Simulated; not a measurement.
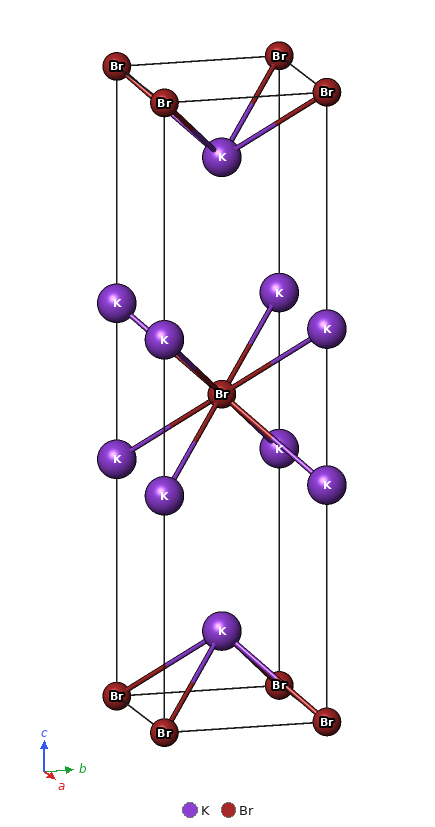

Drawn in the ball-and-stick manner and seen slightly off an axis. The lines enclose the conventional unit cell; boundary atoms appear with their images.

Question: Work out the formula from the picture.

Answer: K2Br. The cell holds 4 K, 2 Br, counting shared atoms by their share.

Question: Identify the space group.

Answer: I4/mmm (No. 139), with K on 4e and Br on 2a.

Question: Give the coordination environment of Br.

Answer: Eight K in a cubic arrangement.

Question: What is the coordination of K?

Answer: Each K has four Br.

Question: What extended units do the bonds make?

Answer: The contacts within bonding distance build K2Br layers parallel to (001).

The model was built from a textbook structure type filled with these elements (whether it is the usual form wasn't checked). Earlier steps of the study may have refined or changed the cell and positions. It was run through an electronic-structure code as a DFT input.

The PBE single point behind this (6 atoms in its input) took 12 s of wall time on one thread of Intel Xeon 6975P-C (Granite Rapids), with a peak memory of 0.65 GiB. The host was shared, and the program was a development build.
